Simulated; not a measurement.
GaAlNH₆OCl: several calculations on one system

## 1. Relaxation

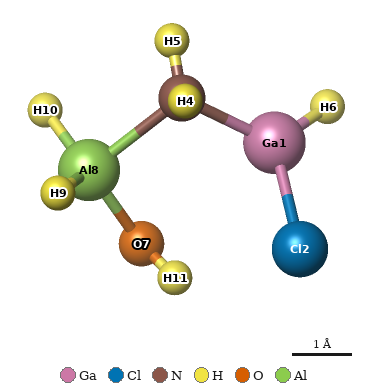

This is the input geometry for a relaxation of GaAlNH$_{6}$OCl. Style: ball-and-stick. Shown face on.

The run was meant to prepare an end point of a later path (reaction) calculation, from a guessed geometry; whether the relaxed structure still is that end point isn't judged here.

Method: RKS revPBE-D4/def2-SVP.

The input:
```yaml
crystal:
  periodic: [false, false, false]
  atoms:
    - { symbol: Ga, position_ang: [-0.200903, 0.018921, -0.258863] }
    - { symbol: Cl, position_ang: [-0.567127, -1.364012, 1.441665] }
    - { symbol: "N", position_ang: [1.526145, 0.827769, 0.090346] }
    - { symbol: H, position_ang: [2.188122, 0.117092, 0.443195] }
    - { symbol: H, position_ang: [1.970554, 1.269857, -0.727887] }
    - { symbol: H, position_ang: [-1.073806, 0.142491, -1.550607] }
    - { symbol: O, position_ang: [-0.539883, 1.913837, 1.986042] }
    - { symbol: Al, position_ang: [1.201407, 2.216771, 1.644343] }
    - { symbol: H, position_ang: [2.272022, 1.609488, 2.698778] }
    - { symbol: H, position_ang: [1.428393, 3.580188, 0.813612] }
    - { symbol: H, position_ang: [-0.736625, 1.029398, 2.393576] }
basis:
  gaussian: { orbitals: def2-SVP }
hamiltonian:
  xc: revpbe
  dispersion: d4
relax:
  f_tol: 0.03
  max_steps: 50
```

Run as
```bash
dft run input.yaml --threads 4 --pin off --max-ram 5120MiB --backend cpu --events-out ev --progress --plain --runs-dir out
```

Where does the relaxation end?

Answer. O7 moves most after the best rigid fit: 0.59 Å. Largest moves by element: O 0.59 Å, Cl 0.53 Å, H 0.51 Å, Ga 0.42 Å, Al 0.19 Å, N 0.09 Å. Some distances before and after: Ga1–O7 2.957 → 1.986 Å, N3–Al8 2.109 → 1.994 Å, O7–Al8 1.800 → 1.892 Å, Ga1–N3 1.939 → 2.016 Å. New bonds form, among them: Ga1–O7 (2.96 → 1.99 Å). Bond angles that change, for instance: N3–Al8–O7 100.2° → 84.8°, N3–Al8–H9 97.5° → 111.5°, Ga1–N3–Al8 105.7° → 94.5°. Among other motions, torsion angles change about O7–Al8 by about 70°. Over 11 geometry steps the energy falls by 110.1 kJ/mol. Largest force component: 1.1 eV/Å at the start, 0.011 eV/Å at the end. Cost: 21 s on 4 threads of Arm Neoverse V2, with other jobs on the host, peak memory 0.2 GiB.

History of the run:

```
step  E − E(0), kJ/mol  largest force component, eV/Å
   0              0.00                         1.1487
   1            -25.93                         1.6150
   2            -62.72                         2.0130
   3            -89.66                         1.4722
   4           -102.58                         0.3592
   5           -107.58                         0.1974
   6           -108.79                         0.1934
   7           -109.40                         0.1801
   8           -109.77                         0.2548
   9           -109.79                         0.2943
  10           -110.06                         0.0315
  11           -110.08                         0.0115
```

The structure at the end:

```xyz
11

Ga   -0.2935    0.1649    0.1223
Cl   -0.2617   -1.7333    1.2237
N     1.6150    0.8140    0.0912
H     2.2400    0.0350    0.3450
H     1.9440    1.1744   -0.8149
H    -1.2062    0.3918   -1.1264
O    -0.4541    1.5783    1.5087
Al    1.3457    2.1617    1.5355
H     2.0690    1.7201    2.8944
H     1.4765    3.6258    0.8996
H    -1.0064    1.4291    2.2952
```

After the run, drawn alike:

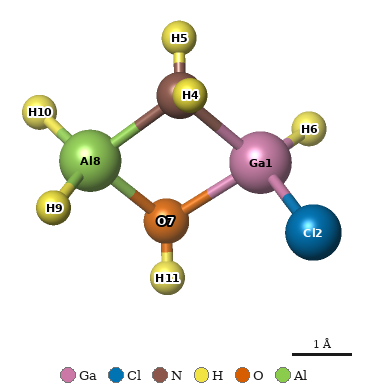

## 2. Relaxation

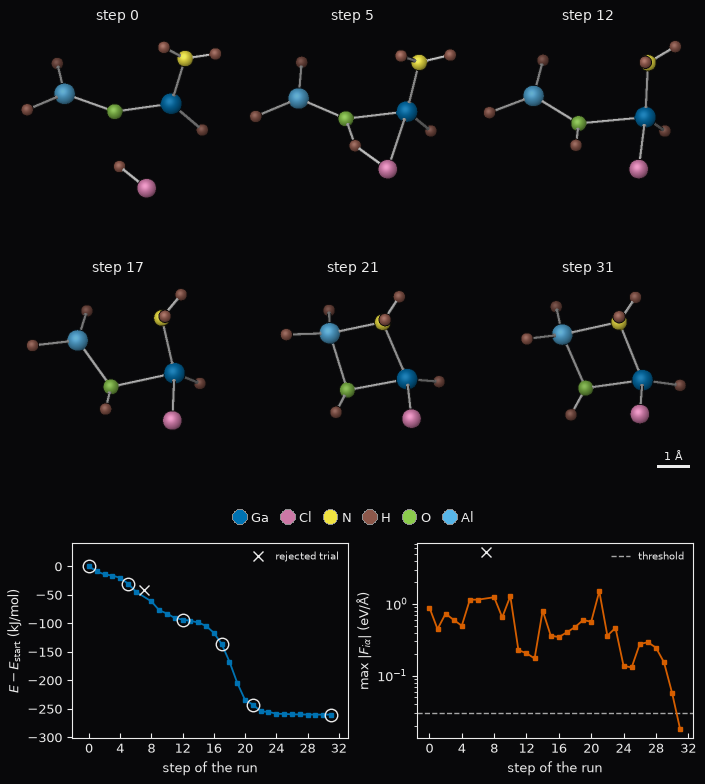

Frames of a relaxation of GaAlNH$_{6}$OCl, marked on the history of the run. The picture is a ball-and-stick view, seen at a tilt.

The run was meant to prepare an end point of a later path (reaction) calculation, from a guessed geometry; whether the relaxed structure still is that end point isn't judged here.

Level of theory: RKS revPBE-D4/def2-SVP. Set-up: no spin polarisation; force threshold 0.03 eV/Å; at most 50 steps.

Describe the path.

The energy falls by 260.0 kJ/mol in 30 accepted moves (31 points after the start). Largest force component: 0.89 eV/Å at the start, 0.018 eV/Å at the end. The line search rejected the trial step at point 7 of the run, counted from 0. An H atom moves most after the best rigid fit: 1.88 Å. By element the largest moves are H 1.88 Å, N 1.22 Å, Cl 1.16 Å, Al 1.08 Å, Ga 0.90 Å, O 0.81 Å. Some distances before and after: Al–N 4.253 → 1.994 Å, Cl–H 1.342 → 3.398 Å, Cl–Ga 3.438 → 2.194 Å, H–O 2.202 → 0.973 Å. New bonds form, among them: Al–N (4.25 → 1.99 Å), Cl–Ga (3.44 → 2.19 Å), H–O (2.20 → 0.97 Å). Bonds break, among them: Cl–H (1.34 → 3.40 Å). Bond angles that change, for instance: Ga–O–Al 151.3° → 98.6°, N–Ga–O 112.2° → 81.9°, Ga–N–H 120.1° → 109.3°. From step 0 to 5: an H atom moves most (0.68 Å), energy −30.1 kJ/mol. From step 5 to 12: an H atom moves most (0.57 Å), energy −63.1 kJ/mol. From step 12 to 17: an H atom moves most (0.86 Å), energy −42.8 kJ/mol. From step 17 to 21: an H atom moves most (0.78 Å), energy −106.4 kJ/mol. From step 21 to 31: an H atom moves most (0.58 Å), energy −17.6 kJ/mol.

```json
{"step": "0", "E − E(0), kJ/mol": "0.00", "largest force component, eV/Å": "0.8924", "note": ""}
{"step": "1", "E − E(0), kJ/mol": "-8.68", "largest force component, eV/Å": "0.4474", "note": ""}
{"step": "2", "E − E(0), kJ/mol": "-13.97", "largest force component, eV/Å": "0.7330", "note": ""}
{"step": "3", "E − E(0), kJ/mol": "-15.99", "largest force component, eV/Å": "0.6006", "note": ""}
{"step": "4", "E − E(0), kJ/mol": "-20.02", "largest force component, eV/Å": "0.4975", "note": ""}
{"step": "5", "E − E(0), kJ/mol": "-30.08", "largest force component, eV/Å": "1.1498", "note": ""}
{"step": "6", "E − E(0), kJ/mol": "-44.16", "largest force component, eV/Å": "1.1502", "note": ""}
{"step": "7", "E − E(0), kJ/mol": "-41.71", "largest force component, eV/Å": "5.3889", "note": "rejected"}
{"step": "8", "E − E(0), kJ/mol": "-61.31", "largest force component, eV/Å": "1.2437", "note": ""}
{"step": "9", "E − E(0), kJ/mol": "-76.80", "largest force component, eV/Å": "0.6511", "note": ""}
{"step": "10", "E − E(0), kJ/mol": "-82.65", "largest force component, eV/Å": "1.2876", "note": ""}
{"step": "11", "E − E(0), kJ/mol": "-90.51", "largest force component, eV/Å": "0.2273", "note": ""}
{"step": "12", "E − E(0), kJ/mol": "-93.17", "largest force component, eV/Å": "0.2054", "note": ""}
{"step": "13", "E − E(0), kJ/mol": "-95.48", "largest force component, eV/Å": "0.1737", "note": ""}
{"step": "14", "E − E(0), kJ/mol": "-98.25", "largest force component, eV/Å": "0.8110", "note": ""}
{"step": "16", "E − E(0), kJ/mol": "-116.43", "largest force component, eV/Å": "0.3461", "note": ""}
{"step": "17", "E − E(0), kJ/mol": "-136.02", "largest force component, eV/Å": "0.4031", "note": ""}
{"step": "18", "E − E(0), kJ/mol": "-166.94", "largest force component, eV/Å": "0.4762", "note": ""}
{"step": "19", "E − E(0), kJ/mol": "-204.35", "largest force component, eV/Å": "0.5965", "note": ""}
{"step": "20", "E − E(0), kJ/mol": "-234.28", "largest force component, eV/Å": "0.5668", "note": ""}
{"step": "21", "E − E(0), kJ/mol": "-242.38", "largest force component, eV/Å": "1.5047", "note": ""}
{"step": "22", "E − E(0), kJ/mol": "-254.25", "largest force component, eV/Å": "0.3613", "note": ""}
{"step": "23", "E − E(0), kJ/mol": "-255.16", "largest force component, eV/Å": "0.4643", "note": ""}
{"step": "24", "E − E(0), kJ/mol": "-258.31", "largest force component, eV/Å": "0.1368", "note": ""}
{"step": "25", "E − E(0), kJ/mol": "-258.81", "largest force component, eV/Å": "0.1302", "note": ""}
{"step": "27", "E − E(0), kJ/mol": "-259.64", "largest force component, eV/Å": "0.2924", "note": ""}
{"step": "28", "E − E(0), kJ/mol": "-259.78", "largest force component, eV/Å": "0.2463", "note": ""}
{"step": "29", "E − E(0), kJ/mol": "-259.91", "largest force component, eV/Å": "0.1534", "note": ""}
{"step": "30", "E − E(0), kJ/mol": "-259.95", "largest force component, eV/Å": "0.0573", "note": ""}
{"step": "31", "E − E(0), kJ/mol": "-259.97", "largest force component, eV/Å": "0.0177", "note": ""}
```

Limits of the set-up: the start holds two separate molecules, 2.2 Å apart at their closest, whose relative position is a soft coordinate.

## 3. Path

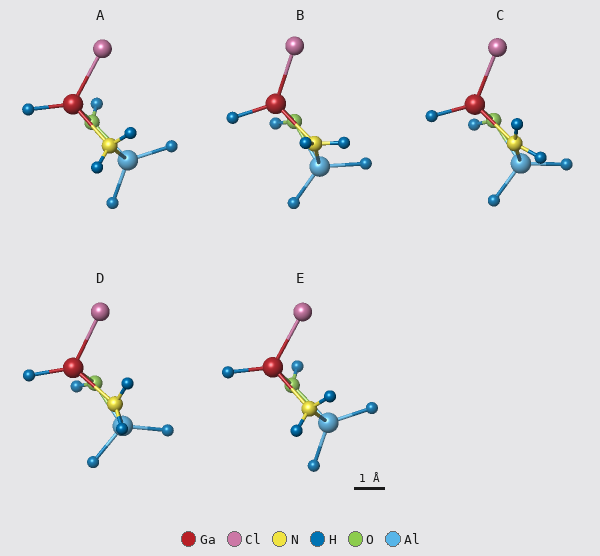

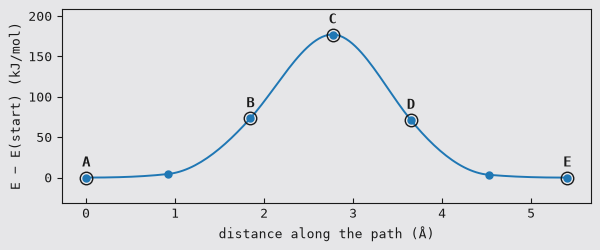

A search for the minimum-energy path of GaAlNH6OCl by the nudged elastic band. Images are numbered from 0 (start) to 6 (end). Frames A to E are images 0, 2, 3, 4, 6. A ball-and-stick model, seen from a free direction.

Level of theory: RKS revPBE-D4/def2-SVP. Run with 5 movable images; climbing image; force threshold 0.05 eV/Å; iteration limit 60; starting path through a guess of the saddle point.

> Describe the mechanism and the energy profile.

The barrier is about 177.2 kJ/mol in both directions, with image 3 at the top; the ends have the same energy. No bond forms or breaks between the ends. Among the angles between lasting bonds that change up to the highest image: Ga–N–H 109.1° → 159.2°, H–N–Al 116.4° → 157.5°. The band converged in 45 iterations, with a climbing image at the top. At the top, the vibrational analysis gives one imaginary mode (910i cm⁻¹), as a transition state must have.
